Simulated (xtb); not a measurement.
**Geometry relaxation, with input and output: C2H4ClGa (part 1 of 3)**

C2H4ClGa, SMILES C=[CH][GaH][Cl], computed with GFN2-xTB (xtb 6.7.1 later snapshot).

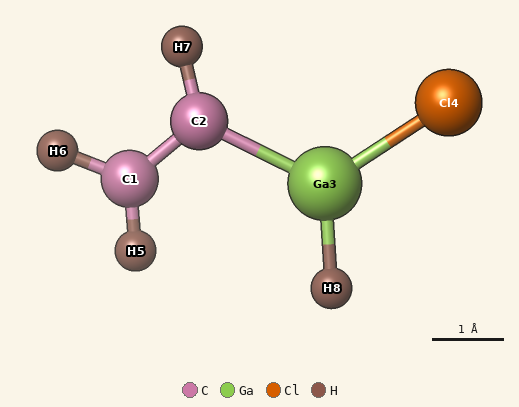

*The starting structure (ball-and-stick view, seen on its broad side; atoms are numbered from 1 in the order of the input). Sticks mark near contacts.*

Bond lengths as drawn: Cl–Ga 2.13 Å, C–C 1.31 Å, C–Ga 2.00 Å, C–H 1.03 to 1.11 Å and Ga–H 1.50 Å.

### The input (mol.xyz)
```
8
start
C     -0.447240     1.319550     0.230440
C      0.545550     0.486450     0.027460
Ga    -0.043720    -1.417120    -0.178200
Cl     1.371900    -2.929990    -0.653340
H     -1.427590     1.046880     0.398300
H     -0.209880     2.393160     0.378490
H      1.505350     0.947160    -0.230390
H     -1.468390    -1.795340     0.099920
```

### File xcontrol
```
$opt
   hessian=lindh-d2
$end
```

Machine: 1 thread of Arm Neoverse V1, 24 GiB of memory available, shared host.

Launched with:
```bash
xtb mol.xyz --opt normal --gfn 2 --input xcontrol > mol.out
```

### Output
```
* xtb version 6.7.1
   ID    Z sym.   atoms
    1    6 C      1, 2
    2   31 Ga     3
    3   17 Cl     4
    4    1 H      5-8

           -------------------------------------------------
          |                Calculation Setup                |
           -------------------------------------------------

          program call               : xtb mol.xyz --opt normal --gfn 2 --input xcontrol
          coordinate file            : mol.xyz
          omp threads                :                     1

           -------------------------------------------------
          |                 G F N 2 - x T B                 |
           -------------------------------------------------

      * Hamiltonian:
        H0-scaling (s, p, d)           1.850000    2.230000    2.230000
        zeta-weighting                 0.500000
      * Dispersion:
        s8                             2.700000
        a1                             0.520000
        a2                             5.000000
        s9                             5.000000
      * Repulsion:
        kExp                           1.500000    1.000000
        rExp                           1.000000
      * Coulomb:
        alpha                          2.000000
        third order                    shell-resolved
        anisotropic                    true
        a3                             3.000000
        a5                             4.000000
        cn-shift                       1.200000
        cn-exp                         4.000000
        max-rad                        5.000000

          ...................................................
          :                      SETUP                      :
          :.................................................:
          :  # basis functions                  32          :
          :  # atomic orbitals                  30          :
          :  # shells                           14          :
          :  # electrons                        22          :
          :  max. iterations                   250          :
          :  Hamiltonian                  GFN2-xTB          :
          :  restarted?                      false          :
          :  GBSA solvation                  false          :
          :  PC potential                    false          :
          :  electronic temp.          300.0000000     K    :
          :  accuracy                    1.0000000          :
          :  -> integral cutoff          0.2500000E+02      :
          :  -> integral neglect         0.1000000E-07      :
          :  -> SCF convergence          0.1000000E-05 Eh   :
          :  -> wf. convergence          0.1000000E-03 e    :
          :  Broyden damping             0.4000000          :
          :  net charge                          0          :
          :  unpaired electrons                  0          :
          ...................................................

 iter      E             dE          RMSdq      gap      omega  full diag
   1    -12.1442635 -0.121443E+02  0.179E+01    4.63       0.0  T
   2    -12.1868374 -0.425739E-01  0.109E+01    4.24       1.0  T
   3    -12.1865485  0.288909E-03  0.392E+00    4.33       1.0  T
   4    -12.1899547 -0.340615E-02  0.450E-01    4.27       1.0  T
   5    -12.1900106 -0.559787E-04  0.312E-01    4.28       1.0  T
   6    -12.1904031 -0.392463E-03  0.150E-01    4.30       1.0  T
   7    -12.1904182 -0.151171E-04  0.609E-02    4.29       1.0  T
   8    -12.1904185 -0.239126E-06  0.294E-02    4.30       1.2  T
   9    -12.1904206 -0.216029E-05  0.175E-02    4.29       2.0  T
  10    -12.1904214 -0.745255E-06  0.655E-03    4.30       5.4  T
  11    -12.1904214 -0.473486E-07  0.355E-03    4.30       9.9  T
  12    -12.1904214 -0.665023E-08  0.525E-04    4.30      67.4  T
  13    -12.1904214 -0.226926E-09  0.287E-04    4.30     123.2  T

   *** convergence criteria satisfied after 13 iterations ***

         #    Occupation            Energy/Eh            Energy/eV
      -------------------------------------------------------------
         1        2.0000           -1.0540711             -28.6827
       ...           ...                  ...                  ...
         5        2.0000           -0.5105920             -13.8939
         6        2.0000           -0.4765662             -12.9680
         7        2.0000           -0.4434241             -12.0662
         8        2.0000           -0.4421309             -12.0310
         9        2.0000           -0.4391277             -11.9493
        10        2.0000           -0.4380926             -11.9211
        11        2.0000           -0.4067510             -11.0683 (HOMO)
        12                         -0.2489043              -6.7730 (LUMO)
        13                         -0.2319886              -6.3127
        14                         -0.1648094              -4.4847
        15                         -0.0608318              -1.6553
        16                         -0.0114687              -0.3121
       ...                                ...                  ...
        30                          1.4387606              39.1507
      -------------------------------------------------------------
                  HL-Gap            0.1578467 Eh            4.2952 eV
             Fermi-level           -0.3278276 Eh           -8.9206 eV

 SCC (total)                   0 d,  0 h,  0 min,  0.005 sec
 SCC setup                      ...        0 min,  0.000 sec (  1.297%)
 Dispersion                     ...        0 min,  0.000 sec (  0.626%)
 classical contributions        ...        0 min,  0.000 sec (  0.144%)
 integral evaluation            ...        0 min,  0.001 sec ( 13.720%)
 iterations                     ...        0 min,  0.003 sec ( 60.540%)
 molecular gradient             ...        0 min,  0.001 sec ( 22.065%)
 printout                       ...        0 min,  0.000 sec (  1.376%)

         :::::::::::::::::::::::::::::::::::::::::::::::::::::
         ::                     SUMMARY                     ::
         :::::::::::::::::::::::::::::::::::::::::::::::::::::
         :: total energy             -12.063067139537 Eh    ::
         :: gradient norm              0.078281986440 Eh/a0 ::
         :: HOMO-LUMO gap              4.295228189093 eV    ::
         ::.................................................::
         :: SCC energy               -12.190420248549 Eh    ::
         :: -> isotropic ES            0.015482919088 Eh    ::
         :: -> anisotropic ES          0.000383949179 Eh    ::
         :: -> anisotropic XC          0.004635616387 Eh    ::
         :: -> dispersion             -0.004424954055 Eh    ::
         :: repulsion energy           0.127353109012 Eh    ::
         :: add. restraining           0.000000000000 Eh    ::
         :: total charge              -0.000000000000 e     ::
         :::::::::::::::::::::::::::::::::::::::::::::::::::::

      -----------------------------------------------------------
     |                   =====================                   |
     |                        A N C O P T                        |
     |                   =====================                   |
     |               Approximate Normal Coordinate               |
     |                Rational Function Optimizer                |
      -----------------------------------------------------------

          ...................................................
          :                      SETUP                      :
          :.................................................:
          :   optimization level            normal          :
          :   max. optcycles                   200          :
          :   ANC micro-cycles                  20          :
          :   degrees of freedom                18          :
          :.................................................:
          :   RF solver                   davidson          :
          :   write xtbopt.log                true          :
          :   linear?                        false          :
          :   energy convergence         0.5000000E-05 Eh   :
          :   grad. convergence          0.1000000E-02 Eh/α :
          :   maximum RF displ.          1.0000000          :
          :   Hlow (freq-cutoff)         0.1000000E-01      :
          :   Hmax (freq-cutoff)         5.0000000          :
          :   S6 in model hess.         20.0000000          :
          ...................................................

generating ANC from exact Hessian ...
Using Lindh-Hessian
 Shifting diagonal of input Hessian by    9.9857524913579184E-003
 Lowest  eigenvalues of input Hessian
    0.000000    0.000000    0.000000    0.000000    0.000000    0.000000
    0.010000    0.010193    0.012781    0.013261    0.016958    0.023366
    0.030328    0.038469    0.089613    0.112152    0.219212    0.239684
 Highest eigenvalues
    0.335171    0.477634    0.613738    0.988450    1.395369    1.878517

........................................................................
.............................. CYCLE    1 ..............................
........................................................................

 iter      E             dE          RMSdq      gap      omega  full diag
   1    -12.1904214 -0.121904E+02  0.183E-04    4.30       0.0  T
   2    -12.1904214 -0.840750E-11  0.119E-04    4.30     297.9  T
   3    -12.1904214  0.713207E-11  0.830E-05    4.30     426.1  T
     SCC iter.                  ...        0 min,  0.001 sec
     gradient                   ...        0 min,  0.001 sec
 * total energy  :   -12.0630671 Eh     change       -0.6502709E-10 Eh
   gradient norm :     0.0782821 Eh/α   predicted     0.0000000E+00 (-100.00%)
   displ. norm   :     0.4056529 α      lambda       -0.1453940E-01
   maximum displ.:     0.2668208 α      in ANC's #8, #6, #9, ...

........................................................................
.............................. CYCLE    2 ..............................
........................................................................

 iter      E             dE          RMSdq      gap      omega  full diag
   1    -12.1758794 -0.121759E+02  0.185E+00    4.15       0.0  T
   2    -12.1759977 -0.118312E-03  0.109E+00    4.15       1.0  T
   3    -12.1760126 -0.148959E-04  0.105E-01    4.14       1.0  T
   4    -12.1760138 -0.118345E-05  0.564E-02    4.14       1.0  T
   5    -12.1760179 -0.408009E-05  0.325E-02    4.14       1.1  T
   6    -12.1760178  0.106957E-06  0.211E-02    4.14       1.7  T
   7    -12.1760191 -0.128310E-05  0.925E-03    4.14       3.8  T
   8    -12.1760192 -0.138725E-06  0.570E-03    4.14       6.2  T
   9    -12.1760193 -0.812088E-07  0.177E-03    4.14      20.0  T
  10    -12.1760193 -0.283792E-08  0.267E-04    4.14     132.2  T
  11    -12.1760193 -0.801155E-10  0.138E-04    4.14     256.3  T
     SCC iter.                  ...        0 min,  0.002 sec
     gradient                   ...        0 min,  0.001 sec
 * total energy  :   -12.0676494 Eh     change       -0.4582273E-02 Eh
   gradient norm :     0.0428347 Eh/α   predicted    -0.8465958E-02 (  84.75%)
   displ. norm   :     0.2714104 α      lambda       -0.7735781E-02
   maximum displ.:     0.2402946 α      in ANC's #8, #9, #3, ...

........................................................................
.............................. CYCLE    3 ..............................
........................................................................

 iter      E             dE          RMSdq      gap      omega  full diag
   1    -12.1845339 -0.121845E+02  0.102E+00    4.24       0.0  T
   2    -12.1846033 -0.693499E-04  0.596E-01    4.22       1.0  T
   3    -12.1845022  0.101047E-03  0.172E-01    4.20       1.0  T
   4    -12.1846070 -0.104796E-03  0.704E-02    4.21       1.0  T
   5    -12.1846224 -0.154056E-04  0.333E-02    4.20       1.1  T
   6    -12.1846257 -0.326874E-05  0.221E-02    4.21       1.6  T
   7    -12.1846262 -0.542323E-06  0.763E-03    4.21       4.6  T
   8    -12.1846264 -0.116277E-06  0.385E-03    4.21       9.2  T
   9    -12.1846264 -0.265839E-07  0.121E-03    4.21      29.2  T
  10    -12.1846264 -0.736367E-09  0.213E-04    4.21     166.3  T
  11    -12.1846264 -0.379696E-10  0.797E-05    4.21     443.4  T
     SCC iter.                  ...        0 min,  0.002 sec
     gradient                   ...        0 min,  0.001 sec
 * total energy  :   -12.0703473 Eh     change       -0.2697913E-02 Eh
   gradient norm :     0.0161679 Eh/α   predicted    -0.4152818E-02 (  53.93%)
   displ. norm   :     0.1879352 α      lambda       -0.1562487E-02
   maximum displ.:     0.1532604 α      in ANC's #6, #4, #8, ...

........................................................................
.............................. CYCLE    4 ..............................
........................................................................

 iter      E             dE          RMSdq      gap      omega  full diag
   1    -12.1850609 -0.121851E+02  0.690E-01    4.21       0.0  T
   2    -12.1850797 -0.188082E-04  0.407E-01    4.20       1.0  T
   3    -12.1850722  0.745903E-05  0.798E-02    4.20       1.0  T
   4    -12.1850806 -0.838284E-05  0.362E-02    4.20       1.0  T
   5    -12.1850832 -0.256072E-05  0.207E-02    4.20       1.7  T
   6    -12.1850849 -0.177202E-05  0.784E-03    4.20       4.5  T
   7    -12.1850850 -0.609026E-07  0.385E-03    4.20       9.2  T
   8    -12.1850850 -0.391805E-07  0.118E-03    4.20      29.9  T
   9    -12.1850850 -0.206361E-08  0.539E-04    4.20      65.6  T
  10    -12.1850850 -0.153664E-09  0.115E-04    4.20     308.7  T
     SCC iter.                  ...        0 min,  0.002 sec
     gradient                   ...        0 min,  0.001 sec
 * total energy  :   -12.0702573 Eh     change        0.9007397E-04 Eh
   gradient norm :     0.0130838 Eh/α   predicted    -0.8088383E-03 (-997.97%)
   displ. norm   :     0.1509660 α      lambda       -0.1527712E-02
   maximum displ.:     0.1106186 α      in ANC's #6, #4, #7, ...

........................................................................
.............................. CYCLE    5 ..............................
........................................................................

 iter      E             dE          RMSdq      gap      omega  full diag
   1    -12.1861330 -0.121861E+02  0.662E-01    4.26       0.0  T
   2    -12.1861421 -0.911317E-05  0.383E-01    4.26       1.0  T
   3    -12.1861298  0.122849E-04  0.619E-02    4.26       1.0  T
   4    -12.1861438 -0.140215E-04  0.293E-02    4.27       1.2  T
   5    -12.1861465 -0.269784E-05  0.135E-02    4.26       2.6  T
   6    -12.1861468 -0.249250E-06  0.609E-03    4.26       5.8  T
   7    -12.1861468 -0.456676E-07  0.464E-03    4.26       7.6  T
   8    -12.1861469 -0.536184E-07  0.140E-03    4.26      25.3  T
   9    -12.1861469 -0.516540E-08  0.553E-04    4.26      64.0  T
  10    -12.1861469 -0.154316E-09  0.134E-04    4.26     263.8  T
     SCC iter.                  ...        0 min,  0.002 sec
     gradient                   ...        0 min,  0.001 sec
 * total energy  :   -12.0709176 Eh     change       -0.6603957E-03 Eh
   gradient norm :     0.0059463 Eh/α   predicted    -0.7812666E-03 (  18.30%)
   displ. norm   :     0.0867162 α      lambda       -0.2085596E-03
   maximum displ.:     0.0525302 α      in ANC's #2, #1, #4, ...

........................................................................
.............................. CYCLE    6 ..............................
........................................................................

 iter      E             dE          RMSdq      gap      omega  full diag
   1    -12.1856579 -0.121857E+02  0.325E-01    4.25       0.0  T
   2    -12.1856635 -0.562401E-05  0.184E-01    4.25       1.0  T
   3    -12.1856615  0.203262E-05  0.405E-02    4.25       1.0  T
   4    -12.1856627 -0.114616E-05  0.240E-02    4.25       1.5  T
   5    -12.1856647 -0.206809E-05  0.111E-02    4.25       3.2  T
   6    -12.1856651 -0.369211E-06  0.603E-03    4.25       5.9  T
   7    -12.1856652 -0.549546E-07  0.290E-03    4.25      12.2  T
   8    -12.1856652 -0.219466E-07  0.661E-04    4.25      53.5  T
   9    -12.1856652 -0.793889E-09  0.254E-04    4.25     139.3  T
     SCC iter.                  ...        0 min,  0.002 sec
     gradient                   ...        0 min,  0.001 sec
 * total energy  :   -12.0709461 Eh     change       -0.2845740E-04 Eh
   gradient norm :     0.0030459 Eh/α   predicted    -0.1050626E-03 ( 269.19%)
   displ. norm   :     0.0636570 α      lambda       -0.1360288E-03
   maximum displ.:     0.0423606 α      in ANC's #2, #4, #6, ...

........................................................................
.............................. CYCLE    7 ..............................
........................................................................
```

The xtb run behind this (8 atoms in its input) took 0.06 s of wall time on one thread of Arm Neoverse V1. The machine was shared with other jobs, which can slow a run.
